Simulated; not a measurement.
A series of calculations on H2CO

**1. Relaxation**

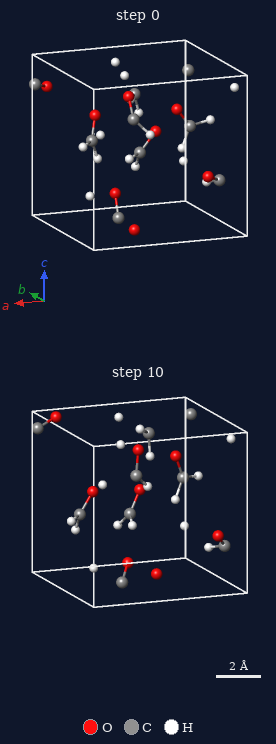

The structure of an amorphous cell of composition H2CO before (top) and after (bottom) a relaxation, at one scale.

A ball-and-stick model of the cell of the calculation, seen from a free direction.

The cell holds 8 H2CO. The run prepares the start of a later molecular dynamics calculation, from a guessed geometry.

Theory: DFT PBE-D3(BJ), scalar-relativistic, plane waves, PAW. (plane-wave cutoff 420 eV; k-point mesh 1 × 1 × 1; occupations fermi dirac; smearing width 0.02 eV; no spin polarisation; atoms relaxed in a fixed cell; force threshold 0.3 eV/Å; at most 15 steps)

> Describe what moved and what it gained.

The largest moves, 1.33 Å, are those of O and H atoms. Largest moves by element: H 1.33 Å, O 1.32 Å, C 1.07 Å. The lattice vectors keep their values. Some distances before and after: C–H 1.104 → 1.118 Å, C–O 1.220 → 1.214 Å. After 9 accepted moves (10 points after the start) the energy has fallen by 2.015 eV per cell of the calculation. Largest force component: 1.5 eV/Å at the start, 0.25 eV/Å at the end. 1 step only repeated the SCF at the same geometry. Cost: 17 s on 1 thread of Intel(R) Xeon(R) 6975P-C (Granite Rapids) (shared host), peak memory 0.5 GiB.

Limits of the set-up: the periodic images lie only 7.6 Å apart, so the values are limited by the cell's size.

**2. Dynamics**

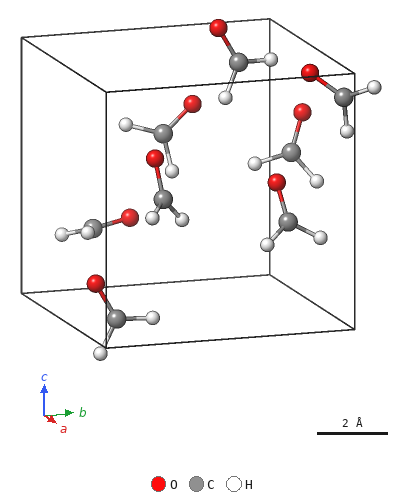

Starting frame of a dynamics run of a periodic cell with 8 H2CO at 0.908 g/cm³. A ball-and-stick model of the simulation cell, seen slightly off an axis.

Theory: DFT PBE-D3(BJ), scalar-relativistic, plane waves, PAW.

Input
```yaml
crystal:
  lattice:
    - [7.601292, 0.0, 0.0]
    - [0.0, 7.601292, 0.0]
    - [0.0, 0.0, 7.601292]
  atoms:
    - { symbol: O, position: [0.90634252, 0.8473674, 0.99021578] }
    - { symbol: C, position: [0.98168419, 0.95759952, 0.9027531] }
    - { symbol: H, position: [1.08672988, 1.04441691, 0.95804266] }
    - { symbol: H, position: [0.94997266, 0.98130008, 0.76150767] }
    - { symbol: O, position: [0.01799132, 0.42513462, 0.26523202] }
    - { symbol: C, position: [0.03858792, 0.26942551, 0.23877999] }
    - { symbol: H, position: [-0.07200499, 0.18210615, 0.19779716] }
    - { symbol: H, position: [0.16894905, 0.20363299, 0.25543413] }
    - { symbol: O, position: [0.56289408, 0.34056323, 0.61904047] }
    - { symbol: C, position: [0.62231514, 0.3534391, 0.47140246] }
    - { symbol: H, position: [0.56881174, 0.44707416, 0.37318276] }
    - { symbol: H, position: [0.73518875, 0.27107281, 0.42834847] }
    - { symbol: O, position: [0.5348979, 0.60514202, 0.10377138] }
    - { symbol: C, position: [0.53994217, 0.68464253, -0.03505485] }
    - { symbol: H, position: [0.50496346, 0.82650528, -0.04194064] }
    - { symbol: H, position: [0.57568678, 0.61956545, -0.16106249] }
    - { symbol: O, position: [0.2978256, 1.02421214, 0.69315069] }
    - { symbol: C, position: [0.3340576, 0.96707934, 0.54847572] }
    - { symbol: H, position: [0.38750358, 1.05193475, 0.44104542] }
    - { symbol: H, position: [0.31619502, 0.82660642, 0.51091082] }
    - { symbol: O, position: [0.54712743, 0.10743705, 1.14405295] }
    - { symbol: C, position: [0.56771499, 0.1840807, 1.00482525] }
    - { symbol: H, position: [0.56576557, 0.33021995, 0.997892] }
    - { symbol: H, position: [0.58810032, 0.11187277, 0.87908397] }
    - { symbol: O, position: [0.22065759, 0.60814629, 0.73930985] }
    - { symbol: C, position: [0.22126578, 0.48996122, 0.6321676] }
    - { symbol: H, position: [0.26256118, 0.51108931, 0.49308599] }
    - { symbol: H, position: [0.17548835, 0.35523136, 0.66760033] }
    - { symbol: O, position: [0.69030594, 0.78711535, 0.52016383] }
    - { symbol: C, position: [0.76696085, 0.80662407, 0.38100763] }
    - { symbol: H, position: [0.77094149, 0.93553234, 0.31055104] }
    - { symbol: H, position: [0.83892807, 0.69819979, 0.31473423] }
basis:
  ecutwfc: 420.0
kpoints:
  mp_grid: { grid: [1, 1, 1] }
hamiltonian:
  xc: pbe
  dispersion: d3bj
scf:
  occupations: { method: fermi_dirac, width: 0.02 }
  lower_state_search: "off"
md:
  timestep: 0.5
  n_steps: 300
  ensemble: nvt_langevin
  temperature: 300.0
  initial_velocities: maxwell_boltzmann
  seed: 140102
  friction: 0.02
```

Command:
```bash
dft run input.yaml --threads 1 --pin off --max-ram 3072MiB --backend cpu --events-out ev --progress --plain --runs-dir out
```

Predict how the run goes.

The mean temperature in the second half is 254 K (standard deviation 29 K). The potential energy still changes at the end, so equilibrium isn't shown. The potential energy in the second half lies on average 26.8 meV per atom above the first frame. Root-mean-square distances from the starting positions over the second half, with the common drift of all atoms taken out: H 0.93 Å, O 0.39 Å, C 0.34 Å. The heavy atoms stay within a fraction of a molecule's size of their starting places, while the hydrogen atoms travel further, as molecules turn; so short a run doesn't tell a liquid from a solid.

Along the run (each row but the first and the last is the mean over the interval that it begins):

```csv
time (fs),potential energy (meV/atom),T (K)
0.0,0.0,291
15.0,20.9,245
30.0,26.9,277
45.0,29.0,296
60.0,32.8,272
75.0,31.1,244
90.0,28.9,232
105.0,25.9,239
120.0,23.8,284
135.0,24.4,272
150.0,22.2,286
```

The paths of the atoms:

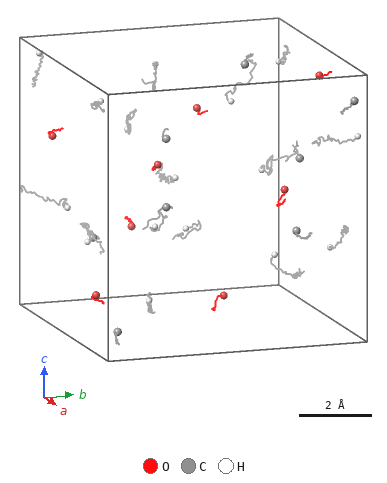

Limits of the set-up: the periodic images lie only 7.6 Å apart, so the values are limited by the cell's size.

**3. Dynamics**

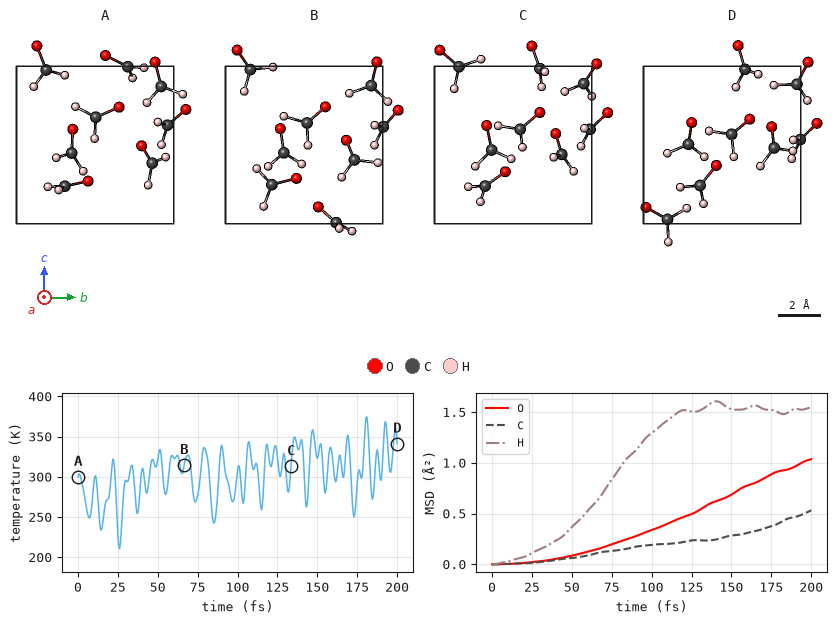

Molecular dynamics of a periodic cell with 8 H2CO at 0.908 g/cm³, 200 fs long. It starts from the last geometry of an earlier run, with fresh velocities. Frames (A at 0 fs, B at 66 fs, C at 134 fs, D at 200 fs) and the history of the run. A ball-and-stick model of the simulation cell, seen along the a axis. Atoms that leave the cell re-enter on the other side.

Method: DFT PBE-D3(BJ), scalar-relativistic, plane waves, PAW. Settings: plane-wave cutoff 420 eV; k-point mesh 1 × 1 × 1; Fermi-Dirac smearing 0.02 eV; constant energy (NVE); velocities drawn for 300 K; time step 0.5 fs.

### What happens in this trajectory?

The mean temperature in the second half is 316 K (standard deviation 26 K). The potential energy in the second half lies on average 2.0 meV per atom below the first frame. In the second half of the run the atoms are, in the root-mean-square, this far from where they began (common drift taken out): H 1.23 Å, O 0.83 Å, C 0.56 Å. The heavy atoms stay within a fraction of a molecule's size of their starting places; so short a run doesn't tell a liquid from a solid. The total energy stays between −0.041 and 0.12 meV per atom of its start. A straight-line fit has a slope that amounts to +0.0019 meV per atom over 200 fs (under 0.1 % of the mean kinetic energy), and the ripple about it is 0.9 % of the kinetic energy's fluctuation. With a drift under 2 % and a ripple under 7 %, the integration is accurate.

Limits of the set-up: the periodic images lie only 7.6 Å apart, so the values are limited by the cell's size.

Cost: 7.7 min on 1 thread of Intel(R) Xeon(R) 6975P-C (Granite Rapids) (shared host), peak memory 0.53 GiB.
